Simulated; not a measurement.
# InP: Wannier-function calculation

The run: Wannier-function calculation of InP (P6₃mc, 4 atoms in the cell). Method and program: DFT, PBE, plane waves, PAW, no spin polarisation.

The structure was built on a prototype by a generator. The geometry comes from this level: r2SCAN. Figures and captions count atoms from 1; the log counts them from 0 in places.

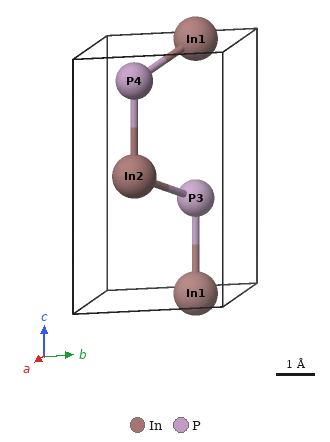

*The structure as given in the input (ball-and-stick view of the cell of the calculation, seen slightly off an axis; atoms are numbered from 1 in the order of the input). An atom can appear more than once, as a periodic image.*

Near neighbours in the periodic cell (some may lie outside the picture): In has 4 P at 2.56 Å; P has 4 In at 2.56 Å.

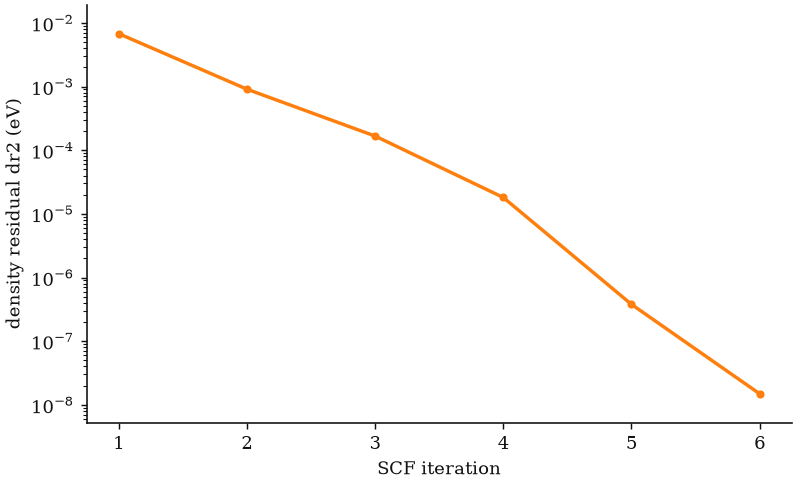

*Convergence of the self-consistent field: density residual dr2 against the SCF iteration.*

The residual falls at every step.

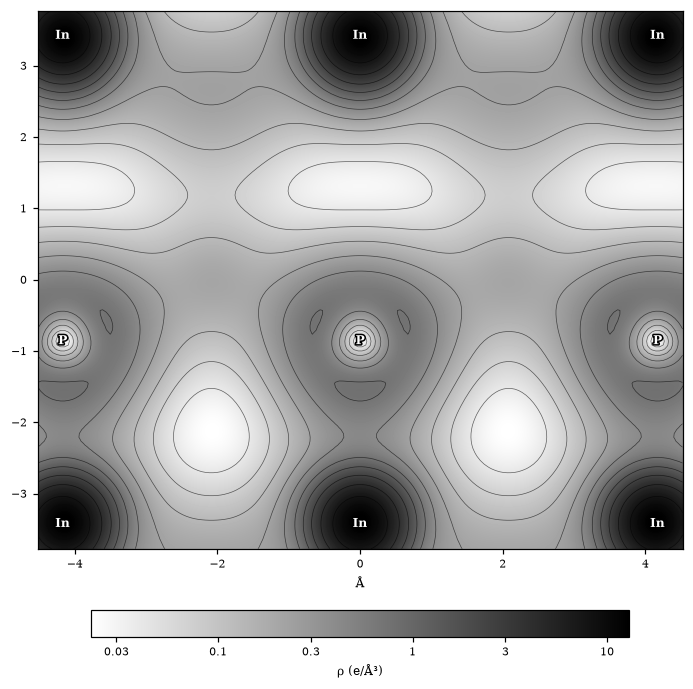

*Valence electron density on the (010) plane of the conventional cell.*

Atoms in the plane: In and P. In–P (2.56 Å): ρ at the midpoint is about 0.44 e/Å³. Away from the nuclei the density in this plane falls to 0.02 e/Å³ at its lowest. In a PAW calculation such maps are meaningful between the atoms, not at the nuclei.

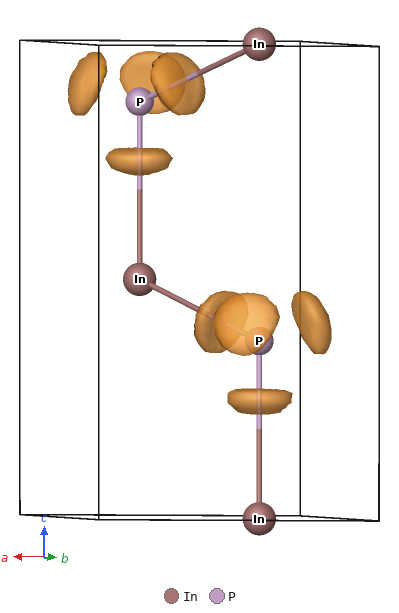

*Isosurface of the ELF at 0.85 (orange), seen at an oblique angle. Only the valence region is drawn (cores and ρ < 0.01 e/Å³ removed). Sticks mark near contacts. The outline is the cell set on symmetry axes.*

The ELF exceeds this value in eight lobes of the valence shell of P pointing towards In, counted in one cell of 4 atoms.  Values along the shortest contacts: In–P (2.56 Å): the ELF is about 0.55 at the midpoint.

The input that produced these results follows, with the program's output.

Input file:
```yaml
crystal:
  lattice:
    - [4.1702585903, 0.0, 0.0]
    - [-2.0851292951, 3.6115498795, 0.0]
    - [0.0, 0.0, 6.8448796769]
  atoms:
    - { symbol: In, position: [0.3333333333, 0.6666666667, 0.0002475796] }
    - { symbol: In, position: [0.6666666667, 0.3333333333, 0.5002475796] }
    - { symbol: P, position: [0.3333333333, 0.6666666667, 0.3747524204] }
    - { symbol: P, position: [0.6666666667, 0.3333333333, 0.8747524204] }
kpoints:
  mp_grid: { grid: [6, 6, 4] }
  band_path:
    path:
      - [[0.0, 0.0, 0.0], [0.5, 2.801465770494e-17, 5.124633145331e-19], [0.3333333333333, 0.3333333333333, 3.416422096888e-19], [0.0, 0.0, 0.0], [-2.070770823804e-36, 1.724660145506e-37, 0.5], [0.5, 2.796709180983e-17, 0.5], [0.3333333333333, 0.3333333333333, 0.5], [-2.070770823804e-36, 1.724660145506e-37, 0.5]]
      - [[0.5, 2.796709180983e-17, 0.5], [0.5, 2.801465770494e-17, 5.124633145331e-19]]
      - [[0.3333333333333, 0.3333333333333, 0.5], [0.3333333333333, 0.3333333333333, 3.416422096888e-19]]
    npoints: 10
hamiltonian:
  xc: pbe
scf:
  occupations: { method: fixed }
  n_extra_bands: 8
output:
  forces: false
  stress: false
  eigenvalues: true
  wannier:
    kmesh: [2, 2, 2]
    projections: [{ species: In, l: s, shell: 5 }, { species: P, l: p, shell: 3 }]
    minimise: true
    write_hr: true
    conv_tol: 1.0e-08
    max_iter: 1000
    disentanglement: { window: [-3.25, 19.39], frozen_window: [-0.25, 8.19] }
  write_density: true
  write_potential: true
  elf: true
  volumetric_format: npy
```

File wannier.win:
```
! dft wannier90 interface
! projections by site (counted from 0) and shell: 0 5S, 1 5S, 2 3P, 3 3P
! states of the run's bands (counted from 1): 1-36
num_bands = 36
num_wann  = 8
num_iter  = 2000
conv_tol = 1e-8
conv_window = 5
dis_win_min = -3.25
dis_win_max = 19.39
dis_froz_min = -0.25
dis_froz_max = 8.19
dis_num_iter = 10000
guiding_centres = true
write_hr = true

begin unit_cell_cart
Ang
        4.170258590271085   -2.886742887079496e-11                      0.0
      -2.0851292951105425       3.6115498795394743                      0.0
                      0.0                      0.0             6.8448796769
end unit_cell_cart

begin atoms_frac
In        0.3333333333333333       0.6666666666666666             0.0002475796
In        0.6666666666666666       0.3333333333333333             0.5002475796
P         0.3333333333333333       0.6666666666666666             0.3747524204
P         0.6666666666666666       0.3333333333333333             0.8747524204
end atoms_frac

mp_grid = 2 2 2
```

Launch command:
```bash
dft run input.yaml --threads 4 --pin off --max-ram 3686MiB --backend cpu --events-out ev --progress --plain --runs-dir out
```

Log:
```
scf.n_extra_bands = 8 over 18 filled bands (N_el = 36.0): the run solves 26 bands
Engine: dft, aarch64-unknown-linux-gnu
Pseudopotentials: kind: paw
Pseudopotential: In, paw, valence charge 13, recommended cutoff 420 eV (normal), In.paw
Pseudopotential: P, paw, valence charge 5, recommended cutoff 420 eV (normal), P.paw
Functional definition: PBE
  parameter kappa = 0.804
  parameter beta = 0.06672455060314922
  exchange = pbe_x(kappa = kappa, mu = beta*pi^2/3)
  correlation = pbe_c(beta = beta)
Crystal: 4 atoms, lattice volume = 103.091 Å³
Basis set: ecut = 420 eV, 1985 PW (Γ)
Bands: 26, of which v1, the nominal top of the filled ones, is band 18 counted from 1 (17 counted from 0)
Symmetry: 12 space group operations
Space group: P63mc (ITA 186), of the structure as read, at distance tolerance 4.7e-5 Å
k-points: 21 of 144 (time reversal used)
Non-local potential: In, projectors of the file, l = 0: 2, l = 1: 2, l = 2: 2, l = 3: 2
Non-local potential: P, projectors of the file, l = 0: 2, l = 1: 2, l = 2: 2
PAW form: soft (Blöchl's): semilocal exchange-correlation on the pseudo side does not see the compensation charge
PAW one-centre angular grid: In, 590 points (default); XC on 64 Gauss nodes
PAW one-centre angular grid: P, 110 points (default); XC on 64 Gauss nodes
Initial density: superposition of atomic densities (neutral atoms: chi_scale 0, normalization atom), corrected by the library's trained network
Initial wavefunctions: pseudopotential atomic-orbital guess
Functional: x = pbe(κ = 0.804, μ = 0.2195149727645171), c = pbe(β = 0.06672455060314922)
SCF iter   1: F=—  HF=-12707.975004 eV  |F-HF|=—  |Δ(HF+E_count)|=         —  Δρ=1.78e-3  dr2=6.78e-3  ethr=1.77e-3  ⟨swp⟩=5.4  Hψ=2264  notcnv=0  defer=121
preconditioner: auto → Resta (q_TF=auto, 2.289 Å⁻¹)  ε∞=3.2  [insulator: Δε(μ)=0.631 eV  Ē_g=14.657 eV  n_scr=22 (ndim 8)  ℏωp=21.9 eV  f_vac=0.034  ε∞_Penn≈3.2]
SCF iter   2: F=—  HF=-12707.969209 eV  |F-HF|=—  |Δ(HF+E_count)|=   5.79e-3  Δρ=8.83e-4  dr2=9.10e-4  ethr=1.88e-5  ⟨swp⟩=3.0  Hψ=1192  notcnv=0  defer=125
SCF iter   3: F=—  HF=-12707.969070 eV  |F-HF|=—  |Δ(HF+E_count)|=   1.39e-4  Δρ=3.06e-4  dr2=1.67e-4  ethr=2.53e-6  ⟨swp⟩=2.8  Hψ=901  notcnv=0  defer=124
SCF iter   4: F=—  HF=-12707.969123 eV  |F-HF|=—  |Δ(HF+E_count)|=   5.28e-5  Δρ=1.15e-4  dr2=1.81e-5  ethr=4.65e-7  ⟨swp⟩=2.9  Hψ=849  notcnv=0  defer=121
SCF iter   5: F=—  HF=-12707.969139 eV  |F-HF|=—  |Δ(HF+E_count)|=   1.64e-5  Δρ=1.75e-5  dr2=3.79e-7  ethr=5.04e-8  ⟨swp⟩=3.0  Hψ=1031  notcnv=0  defer=117
SCF iter   6: F=-12707.969140 eV  HF=-12707.969140 eV  |F-HF|=4.83e-8  |Δ(HF+E_count)|=   7.73e-7  Δρ=3.16e-6  dr2=1.49e-8  ethr=2.78e-10  ⟨swp⟩=11.0  Hψ=2799  notcnv=0
SCF 1 converged in 6 iterations: F = -12707.969140 eV  dr2 = 1.49e-8
  greatest PAW one-centre occupation: 0.981 electrons in one spin orbital (limit 2), on the In atom at site 1 (counted from 0), in its partial waves of l = 2
NSCF: frozen V_eff on 93 k-points
NSCF: frozen V_eff on 6 k-points
the Wannier pass solved 6 of the 8 points of its mesh, and has the states at the others by symmetry: states obtained by the crystal's operations at points that were solved too leave a residual of 1.63e-13 eV (read by the count's bands and the next), within 3.33e-5 eV
NSCF: frozen V_eff on 6 k-points
the Wannier pass solved 6 of the 8 points of its mesh, and has the states at the others by symmetry: states obtained by the crystal's operations at points that were solved too leave a residual of 1.98e-13 eV (read by the count's bands and the next), within 3.33e-5 eV
NSCF: frozen V_eff on 6 k-points
the Wannier pass solved 6 of the 8 points of its mesh, and has the states at the others by symmetry: states obtained by the crystal's operations at points that were solved too leave a residual of 2.48e-13 eV (read by the count's bands and the next), within 3.33e-5 eV
SCF converged after 6 iterations
Free energy (F): -12707.969140 eV
Harris-Foulkes:  -12707.969140 eV  (|F-HF|=4.83e-8)
Internal energy: -12707.969140 eV  (E = F + TS)
E sigma→0 (E₀):  -12707.969140 eV
Fermi energy:    6.745340 eV
--- Per-component energies (eV) ---
  E_band       = -112.908691
  E_kinetic    = 626.157576
  E_local      = -2830.147685  (includes V_loc(G=0)·N_el)
  E_nonlocal   = 802.842101
  E_hartree    = 1116.075058
  E_xc         = -552.710338
  E_vxc        = -319.092528  (∫ρ·V_xc dr)
  E_paw        = -9450.495171  (= ΣΔE_a)
  E_vpaw       = -624.821276  (= ΣTr[D̂ρ^β])
  E_aug_tail   = 0.000058  (compensation charges beyond the density's cutoff)
  E_ewald      = -2419.690739
  E_smearing   = -0.000000  (= −TS)
  E_closure    = -0.000000  (closes the sum)
  Σ components = -12707.969140   (vs F -12707.969140, Δ=0.00e0)
--- Band table (eV; the first three rows and the last of 21) ---
  k-point 0: bands = ["-7.5542", "-7.4441", "-7.4374", "-7.4374", "-7.4164", "-7.4164", "-7.3188", "-7.3188", "-7.2874", "-7.2874", "-4.6639", "-3.0093", "1.0876", "5.7452", "5.7452", "6.6393", "6.7453", "6.7453", "7.3903", "7.9407", "10.6988", "10.6988", "10.9876", "12.1813", "12.1813", "14.3590"]
  k-point 1: bands = ["-7.5384", "-7.4606", "-7.4350", "-7.4350", "-7.4202", "-7.4202", "-7.3135", "-7.3135", "-7.2913", "-7.2913", "-4.4932", "-3.3726", "1.7583", "5.1163", "5.8694", "5.8694", "6.5703", "6.5703", "8.0999", "8.4824", "10.8546", "10.8546", "10.8614", "11.8616", "11.8616", "13.4988"]
  k-point 2: bands = ["-7.4999", "-7.4999", "-7.4283", "-7.4283", "-7.4283", "-7.4283", "-7.3017", "-7.3017", "-7.3017", "-7.3017", "-4.0142", "-4.0142", "3.2859", "3.2859", "6.1954", "6.1954", "6.1954", "6.1954", "8.5058", "8.5058", "11.2878", "11.2878", "11.2878", "11.2878", "11.8935", "11.8935"]
  k-point 20: bands = ["-7.5753", "-7.5753", "-7.3866", "-7.3866", "-7.3811", "-7.3811", "-7.3078", "-7.3078", "-7.3044", "-7.3044", "-2.5035", "-2.5035", "1.1462", "1.1462", "3.5866", "3.5866", "5.3243", "5.3243", "9.2602", "9.2602", "11.4125", "11.4125", "12.2855", "12.2855", "14.3248", "14.3248"]
Wannier search: line search 1 of at most 1000: gauge-dependent spread (as the search counts it) 1.8805717 Å², largest recent change 5.0e-1 Å² and fall left 4.3e-3 Å² against conv_tol 1.0e-8 Å², 0 stops escaped
WARN: [file] by an estimate from the overlaps, the levels of the selected subspace lie 0.134 eV from the frozen bands on average, midway between mesh points. Up to 0.02 eV counts as a good interpolation. More projections, another frozen window or a finer output.wannier.kmesh can bring them closer
```

File rho_z.tsv:
```
# z_ang	rho[e/angstrom^3]
# format = dft-planar-average/11
# lattice	4.170258590	-0.000000000	0.000000000
# lattice	-2.085129295	3.611549880	0.000000000
# lattice	0.000000000	0.000000000	6.844879677
# sites	4
# site	49	0.000000000	2.407699920	0.001694653
# site	49	2.085129295	1.203849960	3.424134491
# site	15	0.000000000	2.407699920	2.565135226
# site	15	2.085129295	1.203849960	5.987575065
0.000000	8.814279e-1
0.142602	7.993306e-1
0.285203	6.406288e-1
0.427805	4.585981e-1
0.570407	3.004229e-1
0.713008	1.900993e-1
0.855610	1.272461e-1
0.998212	9.713872e-2
1.140813	8.547954e-2
1.283415	8.504784e-2
1.426017	9.298504e-2
1.568618	1.082844e-1
1.711220	1.303532e-1
1.853822	1.568581e-1
1.996423	1.832487e-1
2.139025	2.060348e-1
2.281627	2.275851e-1
2.424228	2.553427e-1
2.566830	2.979802e-1
2.709432	3.663523e-1
2.852033	4.705556e-1
2.994635	6.076961e-1
3.137237	7.525432e-1
3.279838	8.596735e-1
3.422440	8.814279e-1
3.565041	7.993306e-1
3.707643	6.406288e-1
3.850245	4.585981e-1
3.992846	3.004229e-1
4.135448	1.900993e-1
4.278050	1.272461e-1
4.420651	9.713872e-2
4.563253	8.547954e-2
4.705855	8.504784e-2
4.848456	9.298504e-2
4.991058	1.082844e-1
5.133660	1.303532e-1
5.276261	1.568581e-1
5.418863	1.832487e-1
5.561465	2.060348e-1
5.704066	2.275851e-1
5.846668	2.553427e-1
5.989270	2.979802e-1
6.131871	3.663523e-1
6.274473	4.705556e-1
6.417075	6.076961e-1
6.559676	7.525432e-1
6.702278	8.596735e-1
```

File v_z.tsv:
```
# z_ang	v_es[eV]	v_tot[eV]
# format = dft-planar-average/11
# xc	pbe
# density_cutoff_ev	1680
# datasets	In=:simpson_from_first_knot:soft	P=:simpson_from_first_knot:soft
# lattice	4.170258590	-0.000000000	0.000000000
# lattice	-2.085129295	3.611549880	0.000000000
# lattice	0.000000000	0.000000000	6.844879677
# sites	4
# site	49	0.000000000	2.407699920	0.001694653
# site	49	2.085129295	1.203849960	3.424134491
# site	15	0.000000000	2.407699920	2.565135226
# site	15	2.085129295	1.203849960	5.987575065
0.000000	-5.930381e-1	-1.242589e1
0.142602	2.128477e-1	-1.111328e1
0.285203	1.174093e0	-9.437339e0
0.427805	2.400410e0	-7.325213e0
0.570407	3.891988e0	-4.829471e0
0.713008	5.539642e0	-2.181082e0
0.855610	7.124286e0	2.326654e-1
0.998212	8.354722e0	1.951932e0
1.140813	9.109485e0	2.788277e0
1.283415	9.508224e0	3.106196e0
1.426017	9.591633e0	3.107924e0
1.568618	9.335960e0	2.585206e0
1.711220	8.671459e0	1.459820e0
1.853822	7.429730e0	-3.207209e-1
1.996423	5.617068e0	-2.687642e0
2.139025	3.539083e0	-5.321002e0
2.281627	1.573961e0	-7.883665e0
2.424228	-9.382019e-2	-1.015156e1
2.566830	-1.531979e0	-1.214425e1
2.709432	-2.653687e0	-1.378444e1
2.852033	-3.211492e0	-1.480163e1
2.994635	-3.082576e0	-1.501428e1
3.137237	-2.387657e0	-1.450969e1
3.279838	-1.457642e0	-1.355957e1
3.422440	-5.930381e-1	-1.242589e1
3.565041	2.128477e-1	-1.111328e1
3.707643	1.174093e0	-9.437339e0
3.850245	2.400410e0	-7.325213e0
3.992846	3.891988e0	-4.829471e0
4.135448	5.539642e0	-2.181082e0
4.278050	7.124286e0	2.326654e-1
4.420651	8.354722e0	1.951932e0
4.563253	9.109485e0	2.788277e0
4.705855	9.508224e0	3.106196e0
4.848456	9.591633e0	3.107924e0
4.991058	9.335960e0	2.585206e0
5.133660	8.671459e0	1.459820e0
5.276261	7.429730e0	-3.207209e-1
5.418863	5.617068e0	-2.687642e0
5.561465	3.539083e0	-5.321002e0
5.704066	1.573961e0	-7.883665e0
5.846668	-9.382019e-2	-1.015156e1
5.989270	-1.531979e0	-1.214425e1
6.131871	-2.653687e0	-1.378444e1
6.274473	-3.211492e0	-1.480163e1
6.417075	-3.082576e0	-1.501428e1
6.559676	-2.387657e0	-1.450969e1
6.702278	-1.457642e0	-1.355957e1
```

Results in brief:

| quantity | value |
| --- | --- |
| outcome | converged |
| space group (tolerance 0.01 Å) | P6₃mc (186) |
| electrons treated | 36 |
| free energy | −12707.9691 eV |
| total spread of the Wannier functions | 17.580 Å² |
| Fermi energy | 6.745 eV |
| gap on the k-point mesh | 0.64 eV |
| hardware | 4 threads of Arm Neoverse V2, 24 GiB of memory available, shared host |
| wall time | 5 s (CPU time 19 s) |
| peak memory | 0.41 GiB |

Settings chosen away from the usual ones: mesh.
